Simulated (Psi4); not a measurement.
## Energy and gradient calculation of C2H3Al

C2H3Al (AlH2(CCH)), SMILES [H][Al]([H])[C]#C, computed with M06-2X/def2-TZVP, RKS (Psi4 1.11).

The geometry comes from this level: GFN2-xTB.

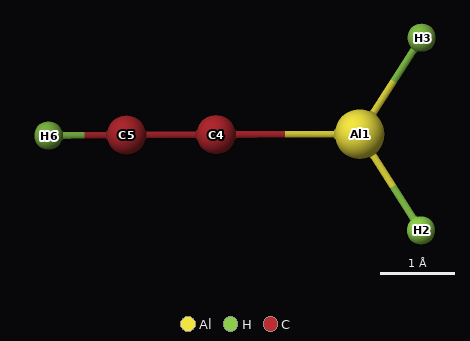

**Figure 1.** The structure as given in the input (ball-and-stick view, seen on its broad side; atoms are numbered from 1 in the order of the input). Sticks mark near contacts. Bond lengths as drawn: Al–C 1.94 Å, Al–H 1.55 Å, C–C 1.21 Å and C–H 1.06 Å.

## The input (c2h3al_ase.py)
```python
import numpy as np
from ase.calculators.psi4 import Psi4
from ase import Atoms

a = Atoms(['Al', 'H', 'H', 'C', 'C', 'H'], positions=[
    [0.636700, 1.104060, 0.008270],
    [2.184640, 1.168380, 0.055200],
    [-0.074300, 2.481620, -0.025410],
    [-0.337220, -0.577860, -0.007010],
    [-0.942540, -1.629920, -0.012640],
    [-1.467290, -2.546290, -0.018410],
])
calc = Psi4(atoms=a, method='m06-2x', basis='def2-TZVP', memory='1600MB', num_threads=1, charge=0, multiplicity=1, label='psi4-calc')
calc.psi4.set_options({'puream': True, 'e_convergence': 1e-09, 'd_convergence': 1e-08, 'scf_type': 'pk', 'dft_radial_points': 99, 'dft_spherical_points': 590})
a.calc = calc

forces = a.get_forces()
print(f'energy: {a.get_potential_energy():.6f} eV')
print('forces / eV A^-1')
print(np.round(forces, 5))
```

Hardware: 1 thread of Intel Xeon @ 2.50GHz (Skylake/Cascade Lake), 192 GiB of memory available, shared host.

Launch command:
```bash
python c2h3al_ase.py
```

## What the program printed
```
gradient() will perform analytic gradient computation.

   => Loading Basis Set <=

    Name: DEF2-TZVP
    Role: ORBITAL
    Keyword: BASIS

         ---------------------------------------------------------
                                   SCF
                              RKS Reference
                        1 Threads,   1525 MiB Core
         ---------------------------------------------------------

  ==> Geometry <==

    Molecular point group: c1
    Full point group: C1

    Geometry (in Angstrom), charge = 0, multiplicity = 1:

       Center              X                  Y                   Z               Mass
    ------------   -----------------  -----------------  -----------------  -----------------
         AL           0.590961515679     1.022433800880     0.008292102161    26.981538530000
         H            2.138901515679     1.086753800880     0.055222102161     1.007825032230
         H           -0.120038484321     2.399993800880    -0.025387897839     1.007825032230
         C           -0.382958484321    -0.659486199120    -0.006987897839    12.000000000000
         C           -0.988278484321    -1.711546199120    -0.012617897839    12.000000000000
         H           -1.513028484321    -2.627916199120    -0.018387897839     1.007825032230

  Running in c1 symmetry.

  Rotational constants: A =      4.89508  B =      0.15475  C =      0.15001 [cm^-1]
  Rotational constants: A = 146750.69583  B =   4639.35811  C =   4497.18894 [MHz]
  Nuclear repulsion =   68.903994349311347

  Charge       = 0
  Multiplicity = 1
  Electrons    = 28
  Nalpha       = 14
  Nbeta        = 14

  ==> Algorithm <==

  SCF Algorithm Type is PK.
  DIIS enabled.
  MOM disabled.
  Fractional occupation disabled.
  Guess Type is SAD.
  Energy threshold   = 1.00e-09
  Density threshold  = 1.00e-08
  Integral threshold = 1.00e-12

  ==> Primary Basis <==

  Basis Set: DEF2-TZVP
    Blend: DEF2-TZVP
    Number of shells: 47
    Number of basis functions: 117
    Number of Cartesian functions: 132
    Spherical Harmonics?: true
    Max angular momentum: 3

  ==> DFT Potential <==

   => LibXC <=

    Version 7.1.2

   => Composite Functional: M06-2X <=

    Deriv               =              1
    GGA                 =           TRUE
    Meta                =           TRUE

    Exchange Hybrid     =           TRUE
    MP2 Hybrid          =          FALSE

   => Exchange Functionals <=

    1.0000   XC_HYB_MGGA_X_M06_2X

   => Exact (HF) Exchange <=

    0.5400               HF

   => Correlation Functionals <=

    1.0000   XC_MGGA_C_M06_2X

   => LibXC Density Thresholds  <==

    XC_MGGA_C_M06_2X:  1.00E-12
    XC_HYB_MGGA_X_M06_2X:  1.00E-15

   => Molecular Quadrature <=

    Radial Scheme          =       TREUTLER
    Pruning Scheme         =           NONE
    Nuclear Scheme         =       TREUTLER

    Blocking Scheme        =         OCTREE
    BS radius alpha        =              1
    Pruning alpha          =              1
    Radial Points          =             99
    Spherical Points       =            590
    Total Points           =         336017
    Total Blocks           =           2463
    Max Points             =            256
    Max Functions          =            116
    Weights Tolerance      =       1.00E-15

  ==> Integral Setup <==

  Using in-core PK algorithm.
   Calculation information:
      Number of atoms:                   6
      Number of AO shells:              47
      Number of primitives:             85
      Number of atomic orbitals:       132
      Number of basis functions:       117

      Integral cutoff                 1.00e-12
      Number of threads:                 1

  Performing in-core PK
  Using 47658312 doubles for integral storage.
  We computed 561589 shell quartets total.
  Whereas there are 636756 unique shell quartets.

  ==> DiskJK: Disk-Based J/K Matrices <==

    J tasked:                  Yes
    K tasked:                  Yes
    wK tasked:                  No
    Memory [MiB]:             1029
    Schwarz Cutoff:          1E-12

  Cached 5.0% of DFT collocation blocks in 0.116 [GiB].

  Minimum eigenvalue in the overlap matrix is 2.5060711913E-05.
  Reciprocal condition number of the overlap matrix is 4.1613043501E-06.
    Using symmetric orthogonalization.

  ==> Pre-Iterations <==

  SCF Guess: Superposition of Atomic Densities via on-the-fly atomic UHF (no occupation information).

   -------------------------
    Irrep   Nso     Nmo
   -------------------------
     A        117     117
   -------------------------
    Total     117     117
   -------------------------

  ==> Iterations <==

                        Total Energy        Delta E     RMS |[F,P]|

   @RKS iter SAD:  -319.39077361642268   -3.19391e+02   0.00000e+00
   @RKS iter   1:  -320.18987857888271   -7.99105e-01   4.83556e-03 DIIS/ADIIS
   @RKS iter   2:  -320.21961577999247   -2.97372e-02   4.03581e-03 DIIS/ADIIS
   @RKS iter   3:  -320.34034438111462   -1.20729e-01   8.30775e-04 DIIS/ADIIS
   @RKS iter   4:  -320.34378952748375   -3.44515e-03   3.93028e-04 DIIS/ADIIS
   @RKS iter   5:  -320.34485703642991   -1.06751e-03   5.87040e-05 DIIS
   @RKS iter   6:  -320.34487763371220   -2.05973e-05   5.99766e-06 DIIS
   @RKS iter   7:  -320.34487806576470   -4.32053e-07   1.03824e-06 DIIS
   @RKS iter   8:  -320.34487808638323   -2.06185e-08   1.67105e-07 DIIS
   @RKS iter   9:  -320.34487808696815   -5.84919e-10   3.18630e-08 DIIS
   @RKS iter  10:  -320.34487808699777   -2.96154e-11   8.57251e-09 DIIS
  Energy and wave function converged.

  ==> Post-Iterations <==

   Electrons on quadrature grid:
      Ntotal   =   28.0000000929 ; deviation = 9.289e-08

    Orbital Energies [Eh]
    ---------------------

    Doubly Occupied:

       1A    -56.852831     2A    -10.545954     3A    -10.525455
       4A     -4.386253     5A     -2.892614     6A     -2.887059
       7A     -2.886992     8A     -0.837988     9A     -0.621589
      10A     -0.512525    11A     -0.411346    12A     -0.370900
      13A     -0.353416    14A     -0.340486

    Virtual:

      15A     -0.047853    16A      0.039771    17A      0.050523
      18A      0.073966    19A      0.079172    20A      0.102483
      21A      0.124095    22A      0.128944    23A      0.173701
      24A      0.175612    25A      0.212929    26A      0.233378
      27A      0.241501    28A      0.247332    29A      0.294139
      30A      0.314501    31A      0.330505    32A      0.336977
      33A      0.374513    34A      0.381006    35A      0.402876
      36A      0.417877    37A      0.438170    38A      0.490926
      39A      0.547722    40A      0.607518    41A      0.612285
      42A      0.659902    43A      0.674587    44A      0.722501
      45A      0.723272    46A      0.742052    47A      0.753448
      48A      0.761810    49A      0.788803    50A      0.808841
      51A      0.828156    52A      0.831822    53A      0.894337
      54A      0.934944    55A      0.989284    56A      1.015943
      57A      1.043694    58A      1.048635    59A      1.059151
      60A      1.119755    61A      1.276467    62A      1.377373
      63A      1.427669    64A      1.432488    65A      1.530473
      66A      1.533176    67A      1.643030    68A      1.673650
      69A      1.676159    70A      1.765285    71A      1.785961
      72A      1.883851    73A      1.917062    74A      1.964996
      75A      1.977135    76A      2.012317    77A      2.118071
      78A      2.152939    79A      2.268179    80A      2.296530
      81A      2.350039    82A      2.353555    83A      2.531236
      84A      2.544237    85A      2.544393    86A      2.556602
      87A      2.596722    88A      2.708597    89A      2.726094
      90A      2.804838    91A      2.805039    92A      2.863657
      93A      2.900126    94A      2.938003    95A      2.946165
      96A      3.008219    97A      3.014324    98A      3.118447
      99A      3.127602   100A      3.134651   101A      3.172673
     102A      3.435700   103A      3.586952   104A      3.601427
     105A      3.698755   106A      3.715901   107A      4.175037
     108A      4.545257   109A      4.565219   110A      4.657751
     111A      5.251235   112A      7.821254   113A      9.264991
     114A      9.357647   115A      9.621160   116A     22.233789
     117A     22.805073

    Final Occupation by Irrep:
              A
    DOCC [    14 ]
    NA   [    14 ]
    NB   [    14 ]

  @RKS Final Energy:  -320.34487808699777

   => Energetics <=

    Nuclear Repulsion Energy =             68.9039943493113469
    One-Electron Energy =                -577.7442604304476390
    Two-Electron Energy =                 203.0595623055978933
    DFT Exchange-Correlation Energy =     -14.5641743114593467
    Empirical Dispersion Energy =           0.0000000000000000
    VV10 Nonlocal Energy =                  0.0000000000000000
    Total Energy =                       -320.3448780869977668

Computation Completed

Properties will be evaluated at   0.000000,   0.000000,   0.000000 [a0]

Properties computed using the SCF density matrix

 Multipole Moments:

 ------------------------------------------------------------------------------------
     Multipole            Electronic (a.u.)      Nuclear  (a.u.)        Total (a.u.)
 ------------------------------------------------------------------------------------

 L = 1.  Multiply by 2.5417464519 to convert [e a0] to [Debye]
 Dipole X            :         -0.0362721           -0.0738648           -0.1101369
 Dipole Y            :         -0.0497611           -0.1430968           -0.1928579
 Dipole Z            :         -0.0035676            0.0030403           -0.0005273
 Magnitude           :                                                    0.2220914

 ------------------------------------------------------------------------------------

	total time  =         60 seconds =       1.00 minutes

         ------------------------------------------------------------
                                   SCF GRAD
         ------------------------------------------------------------

  ==> Geometry <==

    Molecular point group: c1
    Full point group: C1

    Geometry (in Angstrom), charge = 0, multiplicity = 1:

       Center              X                  Y                   Z               Mass
    ------------   -----------------  -----------------  -----------------  -----------------
         AL           0.590961515679     1.022433800880     0.008292102161    26.981538530000
         H            2.138901515679     1.086753800880     0.055222102161     1.007825032230
         H           -0.120038484321     2.399993800880    -0.025387897839     1.007825032230
         C           -0.382958484321    -0.659486199120    -0.006987897839    12.000000000000
         C           -0.988278484321    -1.711546199120    -0.012617897839    12.000000000000
         H           -1.513028484321    -2.627916199120    -0.018387897839     1.007825032230

  Nuclear repulsion =   68.903994349311347

  ==> Basis Set <==

  Basis Set: DEF2-TZVP
    Blend: DEF2-TZVP
    Number of shells: 47
    Number of basis functions: 117
    Number of Cartesian functions: 132
    Spherical Harmonics?: true
    Max angular momentum: 3

  ==> DirectJKGrad: Integral-Direct SCF Gradients <==

    Gradient:                    1
    J tasked:                  Yes
    K tasked:                  Yes
    wK tasked:                  No
    Integrals threads:           1
    Schwarz Cutoff:          1E-12

  ==> DFT Potential <==

   => LibXC <=

    Version 7.1.2

   => Composite Functional: M06-2X <=

    Deriv               =              1
    GGA                 =           TRUE
    Meta                =           TRUE

    Exchange Hybrid     =           TRUE
    MP2 Hybrid          =          FALSE

   => Exchange Functionals <=

    1.0000   XC_HYB_MGGA_X_M06_2X

   => Exact (HF) Exchange <=

    0.5400               HF

   => Correlation Functionals <=

    1.0000   XC_MGGA_C_M06_2X

   => LibXC Density Thresholds  <==

    XC_MGGA_C_M06_2X:  1.00E-12
    XC_HYB_MGGA_X_M06_2X:  1.00E-15

   => Molecular Quadrature <=

    Radial Scheme          =       TREUTLER
    Pruning Scheme         =           NONE
    Nuclear Scheme         =       TREUTLER

    Blocking Scheme        =         OCTREE
    BS radius alpha        =              1
    Pruning alpha          =              1
    Radial Points          =             99
    Spherical Points       =            590
    Total Points           =         336017
    Total Blocks           =           2463
    Max Points             =            256
    Max Functions          =            116
    Weights Tolerance      =       1.00E-15

  -Total Gradient:
     Atom            X                  Y                   Z
    ------   -----------------  -----------------  -----------------
       1        0.005160556484     0.008685508684     0.000109684009
       2       -0.005879803570     0.004896259613    -0.000224539520
       3        0.007122585033    -0.002496417906     0.000238000141
       4       -0.000187594663    -0.000334472261    -0.000112132917
       5       -0.010248106258    -0.017633222722    -0.000039901443
       6        0.004041366641     0.006897630411     0.000029450495

	total time  =         20 seconds =       0.33 minutes
```

## Standard output
```
energy: -8717.028139 eV
forces / eV A^-1
[[-0.26537 -0.44663 -0.00564]
 [ 0.30235 -0.25178  0.01155]
 [-0.36626  0.12837 -0.01224]
 [ 0.00965  0.0172   0.00577]
 [ 0.52698  0.90674  0.00205]
 [-0.20782 -0.35469 -0.00151]]
```

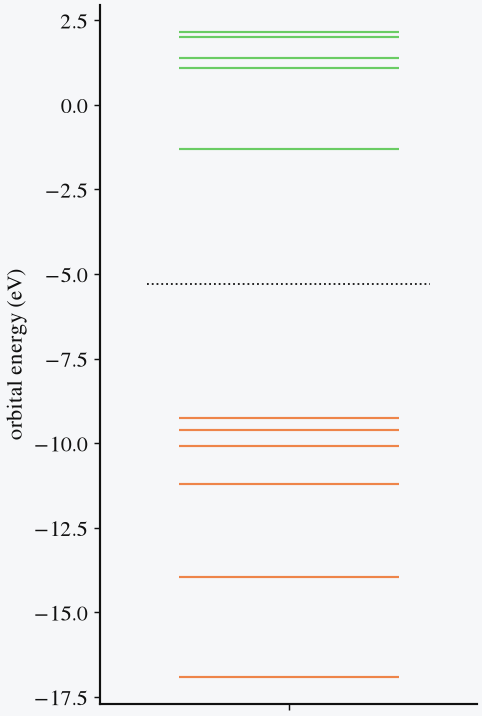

**Figure 2.** Orbital energies near the frontier; the dotted line parts filled from empty levels, and levels within 0.02 eV of each other stand side by side. Highest filled −9.27 eV, lowest empty −1.30 eV, 7.97 eV apart.

## Key numbers

| quantity | value |
| --- | --- |
| outcome | converged |
| total energy | −320.344878 hartree |
| basis functions | 117 |
| largest force | 1.049 eV/Å |
| HOMO | −9.27 eV |
| LUMO | −1.30 eV |
| dipole moment | 0.56 D |
| wall time | 82 s |
| peak memory | 0.73 GiB |
